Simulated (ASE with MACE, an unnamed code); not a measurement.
# A vacancy of Ru at several sites of (10-13) twin boundary in hcp Ru with 13 % Mo, 0 of 9 solute atoms at the boundaries (70 atoms), part 2 of 4

At which site of (10-13) twin boundary in hcp Ru with 13 % Mo, 0 of 9 solute atoms at the boundaries (70 atoms) does a vacancy of Ru cost least, and what about the site decides it?

unnamed code; Kohn-Sham DFT, PBE, PAW (set soft_2), plane waves.

The cell: 61 Ru and 9 Mo. The cell is under 6 Å thick along one periodic direction.

So far. Step 2 (Single point at the start): The r.m.s. force at the start is 0.33 eV/Å. Step 3 (Relaxation): The relaxation converged after 13 steps, 2.97 eV below its start, with a largest force component of 0.024 eV/Å.

**4. Single point at the relaxed geometry**

One more single point at the end of the walk gives the fuller output and checks the residual forces.

Input file input.yaml:

```yaml
crystal:
  lattice:
    - [9.23556, 0.0, 0.0]
    - [2.4124, 4.88741, 0.0]
    - [0.0, 0.0, 22.29655]
  atoms:
    - { symbol: Ru, position: [0.2571, 0.05624, 0.99823] }
    - { symbol: Ru, position: [0.94246, 0.2932, 0.05172] }
    - { symbol: Ru, position: [0.48959, 0.13207, 0.05724] }
    - { symbol: Ru, position: [0.19298, 0.35458, 0.09866] }
    - { symbol: Ru, position: [0.72519, 0.20448, 0.11133] }
    - { symbol: Ru, position: [0.43171, 0.426, 0.15689] }
    [... 58 atom lines left out ...]
    - { symbol: Ru, position: [0.16262, 0.62756, 0.67543] }
    - { symbol: Ru, position: [0.70474, 0.96983, 0.66228] }
    - { symbol: Ru, position: [0.40795, 0.69286, 0.61957] }
    - { symbol: Ru, position: [0.94941, 0.53907, 0.60573] }
    - { symbol: Ru, position: [0.65607, 0.7586, 0.56043] }
    - { symbol: Ru, position: [0.19328, 0.60638, 0.55772] }
kpoints:
  mp_grid: { grid: [2, 3, 1] }
hamiltonian:
  xc: pbe
scf:
  occupations: { method: fermi_dirac, width: 0.1 }
output:
  forces: true
  stress: true
  populations: true
  dos:
    method: { smearing: { sigma: 0.08 } }
    de: 0.1
    projected:
      site_lists:
        Mo: [Mo]
        Ru: [Ru]
        lower_grain: [0, 1, 2, 3, 4, 5, 6, 7, 8, 9, 10, 11, 12, 13, 14, 15, 16, 17, 18, 35, 36, 37, 38, 39, 40, 41, 42, 43, 44, 45, 46, 47, 48, 49, 50, 51, 52, 53]
        upper_grain: [19, 20, 21, 22, 23, 24, 25, 26, 27, 28, 29, 30, 31, 32, 33, 34, 54, 55, 56, 57, 58, 59, 60, 61, 62, 63, 64, 65, 66, 67, 68, 69]
  eigenvalues: true
  write_density: true
  write_potential: true
  volumetric_format: npy
```

Command:

```sh
$ dft run input.yaml --threads 6 --pin off --max-ram 102400MiB --backend cuda --events-out ev --progress --plain --runs-dir out
```

Numbers of over 12 decimals in the logs are rounded to 6 here.

The log of the run:

```text
[...]
GPU FFT provider: cuFFT
GPU libraries: cuBLAS 13.8.2, cuFFT 12.4.0, cuSOLVER 12.3.4
Crystal: 70 atoms, lattice volume = 1006.421 Å³
Basis set: ecut = 420 eV, 19611 PW (Γ), exchange–correlation on 128×80×300 points (8 copies of the dense FFT grid, shifted against one another)
Bands: 662, of which v1, the nominal top of the filled ones, is band 551 counted from 1 (550 counted from 0)
Symmetry: 1 space group operations
[...]
k-points: 4 of 6 (time reversal used)
[...]
GPU buffer pool allocated for 384000 grid points (all kernels)
[...]
SCF iter   1: F=—  HF=-403198.101001 eV  |F-HF|=—  |Δ(HF+E_count)|=         —  Δρ=1.20e-2  dr2=1.41e1  ethr=1.77e-3  ⟨swp⟩=5.0  Hψ=8476  notcnv=0  defer=3
[...]
SCF iter  10: F=-403198.004611 eV  HF=-403198.004611 eV  |F-HF|=6.34e-9  |Δ(HF+E_count)|=   4.71e-9  Δρ=5.07e-7  dr2=8.55e-9  ethr=9.07e-12  ⟨swp⟩=15.0  Hψ=21067  notcnv=0
SCF 1 converged in 10 iterations: F = -403198.004611 eV  dr2 = 8.55e-9
[...]
SCF converged after 10 iterations
Free energy (F): -403198.004611 eV
[...]
Internal energy: -403195.947117 eV  (E = F + TS)
E sigma→0 (E₀):  -403196.975864 eV
Entropy (-TS):   -2.057494 eV (-29.393 meV/atom)
Fermi energy:    22.040086 eV
[...]
--- Forces (eV/Å), atoms counted from 1 ---
  atom   1  Ru    -0.00001889     0.00799182    -0.01785457
  atom   2  Ru     0.00900202     0.01094700    -0.00266942
  atom   3  Ru    -0.00541546    -0.01179216     0.00626062
  atom   4  Ru    -0.00793441    -0.00846060     0.02442473
  atom   5  Ru    -0.00560421    -0.00019255     0.00652779
  atom   6  Ru     0.01114011     0.01518372    -0.00700890
  atom   7  Mo    -0.00050088     0.01355813    -0.01185252
  atom   8  Ru    -0.00514640    -0.00504955     0.00354227
  atom   9  Ru    -0.00635516     0.01976062    -0.00458089
  atom  10  Ru     0.00565503     0.00737526     0.01150055
  atom  11  Mo    -0.00418797    -0.00292396    -0.00479334
  atom  12  Mo    -0.00434142     0.00909162    -0.00448982
  atom  13  Ru    -0.00196427     0.00130278     0.00869820
  atom  14  Ru    -0.00971586    -0.00480223     0.00169782
[...]
atom  69  Ru    -0.00427573    -0.00044155     0.00107500
  atom  70  Ru     0.00064964    -0.01168482     0.00004439
  max |Σ_I F_I| component: 1.89e-6 eV/Å
--- Stress (GPa, compression-positive) ---
        0.026632       0.434568      -0.350665
        0.434568       0.786823       0.182595
       -0.350665       0.182595      -1.226593
  P = ⅓ Tr σ = -0.1377 GPa (-1.377 kbar)
--- Band table (eV) ---
[...]
--- Löwdin populations: 70 sites ---
  site symbol       q [e]
     0     Ru     15.9446
     1     Ru     15.9250
     2     Ru     15.9323
[...]
69     Ru     15.9167
  spilling = 0.005345 (of n_electrons = 1102.000000)
```

Elapsed: 6 s, on 1 × NVIDIA H100 80GB HBM3 with 6 threads of AMD EPYC 7R13 (Zen 3), shared host; peak memory 2.2 GiB; 15 s of CPU time.

That memory is the host's; the program planned 21.5 GiB on the GPU.

Numbers from this run:

```yaml
free_energy: -403198.0046 eV
free_energy_per_atom: -5759.9715 eV/atom
scf_cycles: 10
pressure: -0.1377 GPa
r_m_s_force_component: 0.00719 eV/Å
longest_force: 0.02704 eV/Å
fermi_energy: 22.04 eV
levels_partly_filled_by_over_2_per_cent: 100
spilling_of_the_projection: 0.005345
```

Löwdin charges by element and coordination (they lack the spilled electrons, 0.084 e an atom on average):

```tsv
element	coordination	atoms	mean charge (e)	spread	least	most
Mo	all	9	0.105	0.0073	0.0973	0.118
Ru	all	61	0.081	0.012	0.0506	0.104
Ru	9	4	0.0804	0.0036	0.075	0.0851
Ru	10	4	0.0763	0.0078	0.0677	0.0854
Ru	11	8	0.0716	0.0149	0.0506	0.0915
Ru	12	45	0.0832	0.0113	0.0554	0.104
```

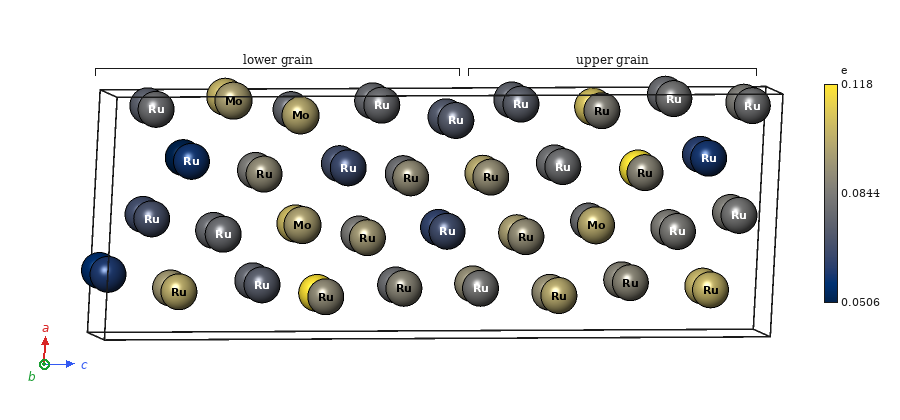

Atoms coloured by Löwdin charge.

By region:

```tsv
region	atoms	mean length of the force (eV/Å)
lower grain	38	0.012
upper grain	32	0.009
```

Density of states as counts of states in windows of 1 eV (from the Fermi level), total and the larger projections:

```tsv
from (eV)	to (eV)	total	Ru d	lower grain	upper grain	Mo d	Ru s
-14	-8	0.0	0.0	0.0	0.0	0.0	0.0
-8	-7	1.2	0.0	0.6	0.6	0.0	1.0
-7	-6	6.7	0.5	3.5	3.2	0.0	5.4
-6	-5	74.2	53.7	36.9	37.3	4.9	13.4
-5	-4	91.4	73.4	50.3	40.9	7.4	8.3
-4	-3	89.5	75.2	48.4	40.4	7.7	4.5
-3	-2	102.5	88.6	54.2	47.2	7.5	4.2
-2	-1	101.8	84.7	54.2	45.8	9.5	4.6
-1	0	73.7	58.5	40.4	31.4	8.9	3.7
0	1	71.4	60.0	37.5	32.6	6.7	2.8
1	2	85.7	69.9	44.0	40.1	10.2	3.4
2	3	47.9	23.7	27.4	18.7	17.1	4.6
```

The curve was stored every 0.10 eV, coarse against its broadening of 0.08 eV, so these counts are rough.

The stored curve holds about 541 of the 1102 electrons; the rest, give or take the few that broadening carries across the Fermi level, lie in deeper levels below its range.

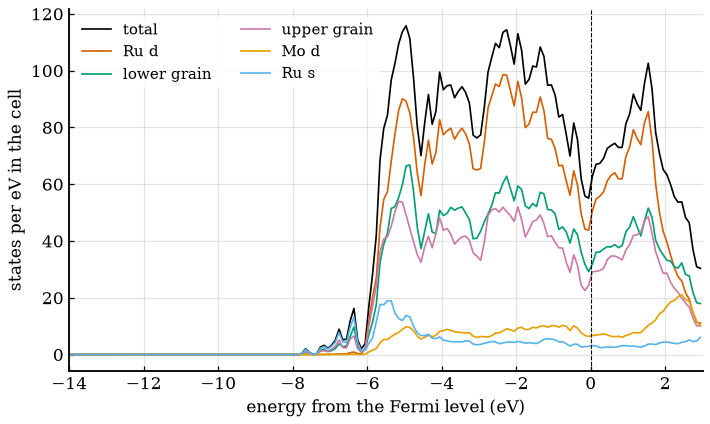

Total and projected density of states, with the broadening of the input.

The levels nearest the highest filled one (over half full), pooled over k-points and spins:

```tsv
level less the highest filled one (eV)	occupation
-0.0643	1.34
-0.0481	1.27
-0.0468	1.26
-0.0418	1.24
-0.0351	1.21
0	1.03
0.0092	0.987
0.0092	0.987
0.0123	0.972
0.0403	0.834
0.0467	0.802
0.051	0.782
```

Planar average of the electrostatic potential energy along the normal, with the Fermi level as zero, after a running mean with a triangular window 4 Å wide at its base:

```tsv
height (Å)	potential energy (eV)
0.0	-9.98
0.9	-11.57
1.8	-13.75
2.7	-14.19
3.6	-13.91
4.5	-13.80
5.4	-13.71
6.2	-13.75
7.1	-13.80
8.0	-14.03
8.9	-14.22
9.8	-14.06
10.7	-13.46
11.4	-13.51
12.3	-14.02
13.2	-14.27
14.1	-14.23
15.0	-14.14
15.9	-14.00
16.8	-13.91
17.7	-14.09
18.6	-14.22
19.5	-14.32
20.4	-13.92
21.3	-11.87
22.1	-10.01
```

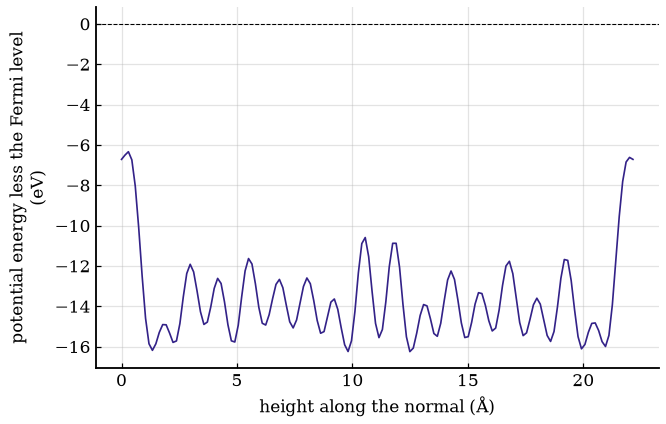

Planar average of the electrostatic potential energy; the dashed line is the Fermi level.

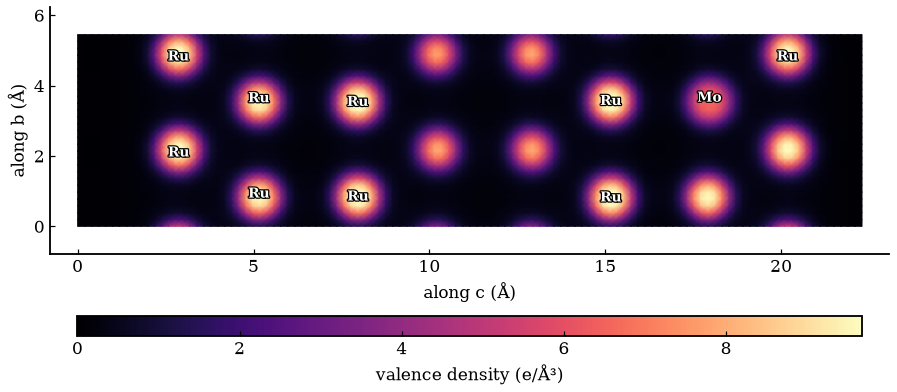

Valence density in the cb plane at fractional x = 0.704, with atoms of Ru and Mo within 0.2 Å of it. It is the smooth field of the valence electrons, not physical close to the nuclei. The map starts off the cell's origin, so that atoms lie inside it.

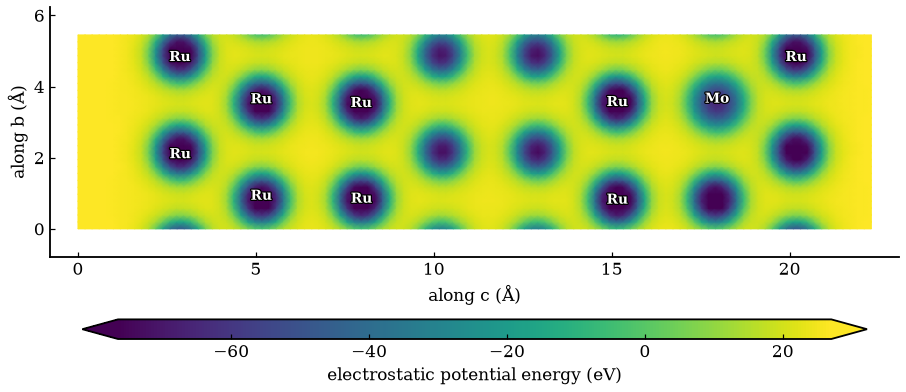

Electrostatic potential energy in the cb plane at fractional x = 0.704, with atoms of Ru and Mo within 0.2 Å of it. With pseudopotentials it is smooth inside the atoms' cores, unlike the true potential. The map starts off the cell's origin, so that atoms lie inside it.

100 levels are partly filled, by over 2 % (on the run's k-points), as in a metal. Mean Löwdin charges: Mo +0.11, Ru +0.08 e (they miss 0.53 % of the electrons, so they add up to more than the cell's charge). Among metals such projection charges depend strongly on the orbitals used and are no measure of ionicity. Within 0.4 eV of the Fermi level the largest share is Ru d (83 % of the projected weight).

**5. Vacancy of Ru, site Ru37**

The site has 9 bonded neighbours (MoRu8) at 2.65 Å on average, in the lower grain. The change is made in the relaxed cell and the atoms are relaxed again.

Input file input.yaml:

```yaml
crystal:
  lattice:
    - [9.23556, 0.0, 0.0]
    - [2.4124, 4.88741, 0.0]
    - [0.0, 0.0, 22.29655]
  atoms:
    [... atom lines 1 to 33 left out ...]
    - { symbol: Ru, position: [0.65656, 0.25677, 0.56133] }
    - { symbol: Ru, position: [0.19607, 0.10292, 0.55864] }
    - { symbol: Ru, position: [0.25676, 0.55796, 0.99828] }
    - { symbol: Ru, position: [0.48692, 0.63479, 0.05758] }
    - { symbol: Ru, position: [0.19292, 0.8547, 0.09844] }
    - { symbol: Ru, position: [0.72545, 0.70539, 0.11094] }
    - { symbol: Ru, position: [0.43137, 0.92525, 0.15856] }
    [... atom lines 41 to 69 left out ...]
kpoints:
  mp_grid: { grid: [2, 3, 1] }
hamiltonian:
  xc: pbe
scf:
  occupations: { method: fermi_dirac, width: 0.1 }
output:
  forces: true
  eigenvalues: true
relax:
  f_tol: 0.05
  max_steps: 90
```

The log of the run:

```text
[...]
GPU FFT provider: cuFFT
GPU libraries: cuBLAS 13.8.2, cuFFT 12.4.0, cuSOLVER 12.3.4
Crystal: 69 atoms, lattice volume = 1006.421 Å³
Basis set: ecut = 420 eV, 19611 PW (Γ), exchange–correlation on 128×80×300 points (8 copies of the dense FFT grid, shifted against one another)
Bands: 652, of which v1, the nominal top of the filled ones, is band 543 counted from 1 (542 counted from 0)
Symmetry: 1 space group operations
[...]
k-points: 4 of 6 (time reversal used)
[...]
GPU buffer pool allocated for 384000 grid points (all kernels)
[...]
SCF iter   1: F=—  HF=-397317.429408 eV  |F-HF|=—  |Δ(HF+E_count)|=         —  Δρ=1.36e-2  dr2=2.97e1  ethr=1.77e-3  ⟨swp⟩=5.0  Hψ=8266  notcnv=0  defer=3
[...]
SCF iter   5: F=—  HF=-397317.235932 eV  |F-HF|=—  |Δ(HF+E_count)|=   3.03e-3  Δρ=9.93e-5  dr2=8.23e-4  ethr=1.93e-6  ⟨swp⟩=2.0  Hψ=3433  notcnv=0  defer=3
SCF iter   6: F=-397317.235871 eV  HF=-397317.235898 eV  |F-HF|=2.64e-5  |Δ(HF+E_count)|=   3.40e-5  Δρ=4.07e-5  dr2=4.05e-5  ethr=5.76e-9  ⟨swp⟩=7.0  Hψ=10825  notcnv=0
SCF 1 converged in 6 iterations: F = -397317.235871 eV  dr2 = 4.05e-5
[...]
relax step   1: F+E_penalty+E_count = -397317.23587121 eV  Δ(F+E_penalty+E_count) = +0.000e0 eV  max|allowed force component| = 8.646e-1 eV/Å  Δτ_max = 0.0000 Å  (6 SCF iters, dr2 threshold 6.25e-5 eV, accepted)
[...]
relax step   2: F+E_penalty+E_count = -397317.41753167 eV  Δ(F+E_penalty+E_count) = -1.817e-1 eV  max|allowed force component| = 3.852e-1 eV/Å  Δτ_max = 0.1784 Å  (6 SCF iters, dr2 threshold 4.67e-5 eV, accepted)
[...]
relax step   3: F+E_penalty+E_count = -397317.46268528 eV  Δ(F+E_penalty+E_count) = -4.515e-2 eV  max|allowed force component| = 9.729e-2 eV/Å  Δτ_max = 0.0359 Å  (7 SCF iters, dr2 threshold 9.27e-6 eV, accepted)
[...]
relax step   4: F+E_penalty+E_count = -397317.45709215 eV  Δ(F+E_penalty+E_count) = +5.593e-3 eV  max|allowed force component| = 1.461e-1 eV/Å  Δτ_max = 0.1123 Å  (8 SCF iters, rejected (line search))
[...]
relax step   5: F+E_penalty+E_count = -397317.47000356 eV  Δ(F+E_penalty+E_count) = -7.318e-3 eV  max|allowed force component| = 2.565e-2 eV/Å  Δτ_max = 0.0556 Å  (8 SCF iters, accepted)
SCF converged after 8 iterations
Free energy (F): -397317.470004 eV
[...]
Internal energy: -397315.330245 eV  (E = F + TS)
E sigma→0 (E₀):  -397316.400124 eV
Entropy (-TS):   -2.139759 eV (-31.011 meV/atom)
Fermi energy:    21.653032 eV
[...]
Σ components = -397317.470004   (vs F -397317.470004, Δ=0.00e0)
--- Forces (eV/Å), atoms counted from 1 ---
  atom   1  Ru    -0.00408227     0.00058271    -0.00625801
  atom   2  Ru    -0.00600794     0.01284573     0.00509255
  atom   3  Ru     0.01473507    -0.00988585    -0.00438915
  atom   4  Ru     0.00619181    -0.00429590    -0.01048575
[...]
atom  69  Ru     0.00136091    -0.00006094     0.00211454
  max |Σ_I F_I| component: 1.18e-5 eV/Å
--- Band table (eV) ---
[...]
--- Relaxed structure (5 steps of the walk, 4 accepted, 0 SCFs on fresh bases) ---
  F+E_penalty+E_count = -397317.47000356 eV   max|allowed force component| = 2.565e-2 eV/Å
  atoms:
    - { symbol: Ru, position: [0.253096, 0.059251, 0.999763] }
    - { symbol: Ru, position: [0.936426, 0.313302, 0.052354] }
    - { symbol: Ru, position: [0.495832, 0.128385, 0.055844] }
    - { symbol: Ru, position: [0.197770, 0.351123, 0.099373] }
[...]
- { symbol: Ru, position: [0.193101, 0.604846, 0.557825] }
```

The job ended after 15 s (1 × NVIDIA H100 80GB HBM3 with 6 threads; peak memory 1.6 GiB).

That memory is the host's; the program planned 21 GiB on the GPU.

The relaxation converged after 5 steps, 0.234 eV below its start, with a largest force component of 0.026 eV/Å.

The surroundings of the place of the removed atom, after relaxation: 14 atoms, nearest first, with positions taken from that point. Atoms keep their numbers of the cell before the removal, where the removed atom was number 37.

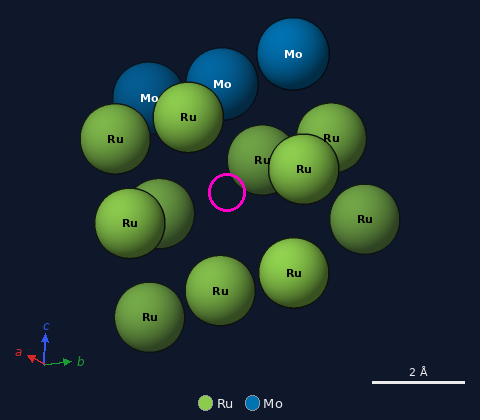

The atoms of the table, within 3.8 Å (arrows a, b, c point along x, y, z); some may hide others. A ring marks the centre wherever it is empty.

```tsv
atom	x	y	z	distance (Å)	bonds
Ru55	0.05	-0.02	-2.24	2.24	8
Mo42	0.25	-0.12	2.41	2.43	11
Ru40	-2.19	-0.36	1.32	2.58	10
Ru5	-1.00	1.99	1.33	2.59	10
Ru2	-1.21	-2.33	0.02	2.63	7
Ru39	2.49	0.32	1.05	2.72	11
Ru4	1.29	-2.15	1.07	2.72	11
Ru2	1.20	2.55	0.02	2.82	7
Ru36	2.30	-1.12	-1.19	2.82	11
Ru20	1.20	2.43	-2.33	3.58	9
Ru20	-1.21	-2.45	-2.33	3.59	9
Ru3	-3.32	1.65	0.10	3.71	10
Mo7	1.48	2.30	2.59	3.77	12
Mo7	-0.93	-2.59	2.59	3.77	12
```

The column of bonds counts only the pairs Ru-Ru within 3.23 Å, Ru-Mo within 3.23 Å, Mo-Mo within 3.23 Å; other neighbours, such as metal atoms beside each other in a compound, aren't counted, and periodic images can show an atom twice.

The largest move is 0.18 Å, by Mo42.

**6. Vacancy of Ru, site Ru61**

The site has 12 bonded neighbours (Mo4Ru8) at 2.72 Å on average, in the upper grain. 

Input and log are left out; they have the form of those shown for this kind of step.

Wall time 17 s (1 × NVIDIA H100 80GB HBM3 with 6 threads of AMD EPYC 7R13 (Zen 3), shared host); peak memory 1.6 GiB; 40 s of CPU time.

That memory is the host's; the program planned 21 GiB on the GPU.

The relaxation converged after 5 steps, 0.115 eV below its start, with a largest force component of 0.023 eV/Å.

The surroundings of the place of the removed atom, after relaxation: 12 atoms, nearest first, with positions taken from that point. Atoms keep their numbers of the cell before the removal, where the removed atom was number 61.

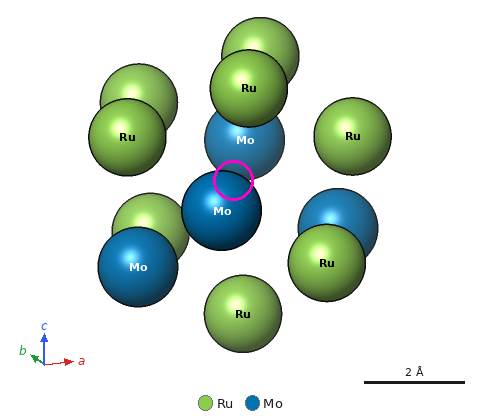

The atoms of the table, within 2.8 Å (arrows a, b, c point along x, y, z); some may hide others. A ring marks the centre wherever it is empty.

```tsv
atom	x	y	z	distance (Å)	bonds
Ru60	2.15	-1.08	0.97	2.59	11
Ru23	0.98	1.01	2.23	2.64	10
Ru29	-1.00	1.99	-1.47	2.67	11
Mo64	-2.20	-0.38	-1.48	2.68	11
Ru58	-0.21	-1.40	2.28	2.69	10
Mo26	-1.20	-2.42	0.10	2.70	10
Ru24	-1.20	2.10	1.21	2.71	11
Mo28	2.37	0.29	-1.30	2.72	11
Ru59	-2.41	-0.34	1.22	2.72	11
Ru63	1.19	-2.11	-1.30	2.75	11
Mo26	1.21	2.47	0.10	2.75	10
Ru66	0.17	-0.10	-2.76	2.77	11
```

The column of bonds counts only the pairs Ru-Ru within 3.18 Å, Ru-Mo within 3.18 Å, Mo-Mo within 3.18 Å; other neighbours, such as metal atoms beside each other in a compound, aren't counted, and periodic images can show an atom twice.

The largest move is 0.06 Å, by Ru23.

[end of part 2 of 4]

[Logs are printed without paths, hosts, clocks, repeated set-up lines and the standing remarks that a program may print on its own settings, such as how far it seeks lower states.]

[Hosts, paths, dates, database ids (printed as entryN), source tags and the programs' standing remarks are cut or masked in the printed files.]
